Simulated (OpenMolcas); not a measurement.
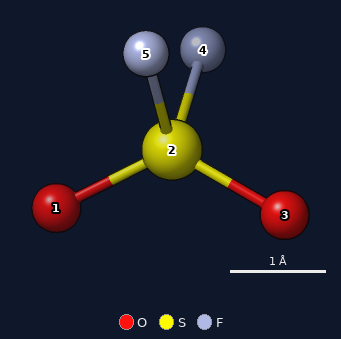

*The structure as given in the input (ball-and-stick view, seen at a tilt; atoms are numbered from 1 in the order of the input).*

Bond lengths as drawn: F–S 1.54 Å and O–S 1.40 Å.

**SO₂F₂: single-point calculation (part 1 of 2)**

System: SO₂F₂, SMILES O=S(=O)(F)F.
Method: FNO-MP2/pc-2, RHF, in an applied electric field (OpenMolcas 26.06).

The geometry comes from this level: PBE0-D4/def2-TZVP.

### Input file
```
&GATEWAY
XBAS
O.pc-2
S.pc-2
F.pc-2
End of Basis
ZMAT
O1
S2 1 1.404085
O3 2 1.404045 1 124.86098
F4 2 1.539041 3 108.11909 1 -128.79758
F5 2 1.539095 3 108.11494 4 -102.40338
End of ZMAT
&SEWARD
Medium
&FFPT
Dipole
Y 0.005
&SCF
Iterations=30
PrOrbitals=1 2
&MBPT2
FNOMP2=0.5
DoMP2
Frozen=9
```

Hardware: 1 thread of Arm Neoverse V1, 24 GiB of memory available, shared host.

Command:
```bash
export MOLCAS_MEM=1860
pymolcas job.input > job.log
```

### What the program printed
```
--- Start Module: gateway ---

                                              &GATEWAY

                       available to each process: 1.9 GB of memory, 1 thread

++    Symmetry information:
      ---------------------

                    Character Table for C1

                             E
                    a        1  x, y, xy, Rz, z, xz, Ry, yz, Rx, I
--

++    Basis set information:
      ----------------------

      Basis set label: O.PC-2.....

      Electronic valence basis set:
      ------------------
      Associated Effective Charge   8.000000 au
      Associated Actual Charge      8.000000 au
      Nuclear Model: Point charge

      Shell  nPrim  nBasis  Cartesian Spherical Contaminant
         s      10       4        X
         p       6       3        X
         d       2       2                 X
         f       1       1                 X

      Basis set label: S.PC-2.....

      Electronic valence basis set:
      ------------------
      Associated Effective Charge  16.000000 au
      Associated Actual Charge     16.000000 au
      Nuclear Model: Point charge

      Shell  nPrim  nBasis  Cartesian Spherical Contaminant
         s      13       5        X
         p      10       4        X
         d       2       2                 X
         f       1       1                 X

      Basis set label: O.PC-2.....

      Electronic valence basis set:
      ------------------
      Associated Effective Charge   8.000000 au
      Associated Actual Charge      8.000000 au
      Nuclear Model: Point charge

      Shell  nPrim  nBasis  Cartesian Spherical Contaminant
         s      10       4        X
         p       6       3        X
         d       2       2                 X
         f       1       1                 X

      Basis set label: F.PC-2.....

      Electronic valence basis set:
      ------------------
      Associated Effective Charge   9.000000 au
      Associated Actual Charge      9.000000 au
      Nuclear Model: Point charge

      Shell  nPrim  nBasis  Cartesian Spherical Contaminant
         s      10       4        X
         p       6       3        X
         d       2       2                 X
         f       1       1                 X
--

++    Molecular structure info:
      -------------------------

                    ************************************************
                    **** Cartesian Coordinates / bohr, angstrom ****
                    ************************************************

     Center  Label                x              y              z                     x              y              z
        1      O1               0.000000       0.000000       0.000000              0.000000       0.000000       0.000000
        2      S2               0.000000       0.000000       2.653336              0.000000       0.000000       1.404085
        3      O3               2.177110       0.000000       4.169906              1.152077       0.000000       2.206619
        4      F4              -1.732116       2.154277       3.557469             -0.916596       1.139995       1.882532
        5      F5              -1.732067      -2.154360       3.557694             -0.916570      -1.140038       1.882651

                    ***************************************
                    *    InterNuclear Distances / bohr    *
                    ***************************************

               1 O1            2 S2            3 O3            4 F4            5 F5
    1 O1       0.000000
    2 S2       2.653336        0.000000
    3 O3       4.704033        2.653261        0.000000
    4 F4       4.505188        2.908366        4.505334        0.000000
    5 F5       4.505387        2.908468        4.505301        4.308637        0.000000

                    *******************************************
                    *    InterNuclear Distances / angstrom    *
                    *******************************************

               1 O1            2 S2            3 O3            4 F4            5 F5
    1 O1       0.000000
    2 S2       1.404085        0.000000
    3 O3       2.489267        1.404045        0.000000
    4 F4       2.384043        1.539041        2.384120        0.000000
    5 F5       2.384148        1.539095        2.384103        2.280033        0.000000

                    **************************************
                    *    Valence Bond Angles / degree    *
                    **************************************
                          Atom centers                 Phi
                      1 O1       2 S2       3 O3       124.86
                      1 O1       2 S2       4 F4       108.11
                      1 O1       2 S2       5 F5       108.12
                      3 O3       2 S2       4 F4       108.12
                      3 O3       2 S2       5 F5       108.11
                      4 F4       2 S2       5 F5        95.59
--

            Nuclear Potential Energy            291.83609506 au

--- Stop Module: gateway /rc=_RC_ALL_IS_WELL_ ---

--- Start Module: seward ---

                                              &SEWARD

                       available to each process: 1.9 GB of memory, 1 thread

               SEWARD will generate:
                  Multipole Moment integrals up to order  2
                  Kinetic Energy integrals
                  Nuclear Attraction integrals (point charge)
                  One-Electron Hamiltonian integrals
                  Velocity integrals
                  Orbital angular momentum around ( -0.3040  -0.0000   2.8120 )
                  Velocity quadrupole around ( -0.3040  -0.0000   2.8120 )
                  Cholesky decomposed two-electron repulsion integrals
                   - CD Threshold:   1.00E-06

                   Integrals are discarded if absolute value <: 1.00E-40
                   Integral cutoff threshold is set to       <: 1.00E-40

            Nuclear Potential Energy            291.83609506 au

      Basis set specifications :
      Symmetry species         a
      Basis functions          154

--- Stop Module: seward /rc=_RC_ALL_IS_WELL_ ---
--- Module seward spent 12 seconds ---

--- Start Module: ffpt ---

                                               &FFPT

                       available to each process: 1.9 GB of memory, 1 thread

      Header of the ONEINT file:
      --------------------------

      Cartesian coordinates in angstrom:
      -----------------------------------------------------
      No.  Label        X            Y            Z
      -----------------------------------------------------
       1   O1         0.00000000   0.00000000   0.00000000
       2   S2         0.00000000   0.00000000   1.40408500
       3   O3         1.15207696   0.00000000   2.20661914
       4   F4        -0.91659621   1.13999450   1.88253157
       5   F5        -0.91657045  -1.14003816   1.88265057
      -----------------------------------------------------
      Nuclear repulsion energy =  291.83609506

      The following tasks will be executed:
      -------------------------------------

      FFPT    DIPO    COMP    COMP0   Y= 0.005000

--- Stop Module: ffpt /rc=_RC_ALL_IS_WELL_ ---

--- Start Module: scf ---

                                                &SCF

                       available to each process: 1.9 GB of memory, 1 thread

++    Input section:
      --------------

      Header of the integral files:

      Cartesian coordinates in angstrom:
      -----------------------------------------------------
      No.  Label        X            Y            Z
      -----------------------------------------------------
       1   O1         0.00000000   0.00000000   0.00000000
       2   S2         0.00000000   0.00000000   1.40408500
       3   O3         1.15207696   0.00000000   2.20661914
       4   F4        -0.91659621   1.13999450   1.88253157
       5   F5        -0.91657045  -1.14003816   1.88265057
      -----------------------------------------------------
      Nuclear repulsion energy =  291.83609520
--

++    Orbital specifications:
      -----------------------

      Symmetry species               1
                                     a
      Frozen orbitals                0
      Occupied orbitals             25
      Secondary orbitals           129
      Deleted orbitals               0
      Total number of orbitals     154
      Number of basis functions    154
--

      Molecular charge                           0.000

++    Optimization specifications:
      ----------------------------

      SCF Algorithm: LK-Cholesky
      LK screening threshold:                     4.50E-02
      Local-Exchange (LK) algorithm.
       - the density matrix is decomposed
      The actual AO density is used
      Number of density matrices in core                 5
      Maximum number of NDDO SCF iterations             30
      Maximum number of HF SCF iterations               30
      Threshold for SCF energy change             1.00E-09
      Threshold for density matrix                1.00E-04
      Threshold for Fock matrix                   1.50E-04
      Threshold for linear dependence             1.00E-09
      Threshold at which DIIS is turned on        1.50E-01
      Maximum depth in the DIIS procedure                5
      Maximum depth in the BFGS Hessian update          30
      Threshold at which QNR/C2DIIS is turned on  7.50E-02
      Threshold for Norm(delta) (QNR/C2DIIS)      1.00E-03
      All orbitals punched on: SCFORB
--

      Input vectors read from INPORB
      Orbital file label: *Guess orbitals

++ Convergence information
                                   SCF        iterations: Energy and convergence statistics

Iter     Tot. SCF        One-elec.       Two-elec.     Energy      Max Dij or  Max Fij      DNorm      TNorm      AccCon     Time
         Energy          Energy          Energy        Change      Delta Norm                                                in Sec.
   1  -744.759480162 -1601.642678584   565.047103227   0.00E+00    4.40E-01*   2.21E-01*    8.29E+00   2.85E+02   None         1.
   2  -745.601545745 -1618.403987603   580.966346662  -8.42E-01*   1.93E-01*   1.84E-01*    8.85E+00   2.90E+02   EDIIS        1.
   3  -746.124697635 -1611.009020829   573.048227999  -5.23E-01*   1.51E-01*   9.93E-02*    8.36E+00   2.87E+02   EDIIS        1.
   4  -746.206006634 -1613.250112012   575.208010182  -8.13E-02*   4.74E-02*   4.70E-02*    8.52E+00   2.88E+02   EDIIS        1.
   5  -746.253665344 -1612.268159605   574.178399066  -4.77E-02*   3.82E-03*   1.29E-02*    8.43E+00   2.88E+02   c2DIIS       1.
   6  -746.259244214 -1612.478188343   574.382848933  -5.58E-03*   4.05E-03*   1.42E-03*    8.45E+00   2.88E+02   QNRc2DIIS    1.
   7  -746.259275834 -1612.484665153   574.389294123  -3.16E-05*   1.60E-03*   9.47E-04*    8.45E+00   2.88E+02   QNRc2DIIS    1.
   8  -746.259288079 -1612.490072124   574.394688849  -1.22E-05*   7.34E-04    1.37E-04     8.45E+00   2.88E+02   QNRc2DIIS    1.
   9  -746.259288903 -1612.485077996   574.389693898  -8.24E-07*   1.66E-04    5.17E-05     8.45E+00   2.88E+02   QNRc2DIIS    1.
  10  -746.259288943 -1612.487619701   574.392235563  -4.01E-08*   5.31E-05    3.45E-05     8.45E+00   2.88E+02   QNRc2DIIS    1.
  11  -746.259288954 -1612.487396992   574.392012843  -1.09E-08*   1.26E-05    5.95E-06     8.45E+00   2.88E+02   QNRc2DIIS    1.
  12  -746.259288955 -1612.486932906   574.391548756  -4.51E-10    3.18E-06    1.32E-06     8.45E+00   2.88E+02   QNRc2DIIS    1.

       Convergence after  12 Iterations
--

 *****************************************************************************************************************************
 *                                             SCF/KS-DFT Program, Final results                                             *
 *                                                       Final Results                                                       *
 *****************************************************************************************************************************

::    Total SCF energy                               -746.2592889545
      One-electron energy                           -1612.4869329064
      Two-electron energy                             574.3915487565
      Nuclear repulsion energy                        291.8360951954
      Kinetic energy (interpolated)                   746.5511210481
      Virial theorem                                    0.9996090930
      Total spin, S(S+1)                                0.0000000000
      Total spin, S                                     0.0000000000
      Max non-diagonal density matrix element           0.0000019021
      Max non-diagonal Fock matrix element              0.0000003994

      All orbitals with orbital energies smaller than  E(LUMO)+0.5 are printed

++    Molecular orbitals:
      -------------------

      Title: SCF orbitals

      Molecular orbitals for symmetry species 1: a

      Basis set list:
        1 O1     1s                 32 S2     2s                 63 S2     *f2+               94 O3     *f3+              125 F5     1s
        2 O1     2s                 33 S2     3s                 64 S2     *f3+               95 F4     1s                126 F5     2s
        3 O1     *s                 34 S2     *s                 65 O3     1s                 96 F4     2s                127 F5     *s
        4 O1     *s                 35 S2     *s                 66 O3     2s                 97 F4     *s                128 F5     *s
        5 O1     2px                36 S2     2px                67 O3     *s                 98 F4     *s                129 F5     2px
        6 O1     *px                37 S2     3px                68 O3     *s                 99 F4     2px               130 F5     *px
        7 O1     *px                38 S2     *px                69 O3     2px               100 F4     *px               131 F5     *px
        8 O1     2py                39 S2     *px                70 O3     *px               101 F4     *px               132 F5     2py
        9 O1     *py                40 S2     2py                71 O3     *px               102 F4     2py               133 F5     *py
       10 O1     *py                41 S2     3py                72 O3     2py               103 F4     *py               134 F5     *py
       11 O1     2pz                42 S2     *py                73 O3     *py               104 F4     *py               135 F5     2pz
       12 O1     *pz                43 S2     *py                74 O3     *py               105 F4     2pz               136 F5     *pz
       13 O1     *pz                44 S2     2pz                75 O3     2pz               106 F4     *pz               137 F5     *pz
       14 O1     *d2-               45 S2     3pz                76 O3     *pz               107 F4     *pz               138 F5     *d2-
       15 O1     *d2-               46 S2     *pz                77 O3     *pz               108 F4     *d2-              139 F5     *d2-
       16 O1     *d1-               47 S2     *pz                78 O3     *d2-              109 F4     *d2-              140 F5     *d1-
       17 O1     *d1-               48 S2     *d2-               79 O3     *d2-              110 F4     *d1-              141 F5     *d1-
       18 O1     *d0                49 S2     *d2-               80 O3     *d1-              111 F4     *d1-              142 F5     *d0
       19 O1     *d0                50 S2     *d1-               81 O3     *d1-              112 F4     *d0               143 F5     *d0
       20 O1     *d1+               51 S2     *d1-               82 O3     *d0               113 F4     *d0               144 F5     *d1+
       21 O1     *d1+               52 S2     *d0                83 O3     *d0               114 F4     *d1+              145 F5     *d1+
       22 O1     *d2+               53 S2     *d0                84 O3     *d1+              115 F4     *d1+              146 F5     *d2+
       23 O1     *d2+               54 S2     *d1+               85 O3     *d1+              116 F4     *d2+              147 F5     *d2+
       24 O1     *f3-               55 S2     *d1+               86 O3     *d2+              117 F4     *d2+              148 F5     *f3-
       25 O1     *f2-               56 S2     *d2+               87 O3     *d2+              118 F4     *f3-              149 F5     *f2-
       26 O1     *f1-               57 S2     *d2+               88 O3     *f3-              119 F4     *f2-              150 F5     *f1-
       27 O1     *f0                58 S2     *f3-               89 O3     *f2-              120 F4     *f1-              151 F5     *f0
       28 O1     *f1+               59 S2     *f2-               90 O3     *f1-              121 F4     *f0               152 F5     *f1+
       29 O1     *f2+               60 S2     *f1-               91 O3     *f0               122 F4     *f1+              153 F5     *f2+
       30 O1     *f3+               61 S2     *f0                92 O3     *f1+              123 F4     *f2+              154 F5     *f3+
       31 S2     1s                 62 S2     *f1+               93 O3     *f2+              124 F4     *f3+

  Index Energy  Occupation Coefficients ...

    1  -92.2787    2.0000         31 S2     1s     ( 0.999),

    2  -26.4118    2.0000         95 F4     1s     ( 1.003),

    3  -26.4019    2.0000        125 F5     1s     ( 1.003),

    4  -20.6247    2.0000          1 O1     1s     (-0.503),    65 O3     1s     ( 0.867),

    5  -20.6247    2.0000          1 O1     1s     ( 0.867),    65 O3     1s     ( 0.503),
```

Cost: the OpenMolcas run behind this (5 atoms in its input) took 26 s (wall time) on one thread of Arm Neoverse V1. The machine was shared with other jobs.
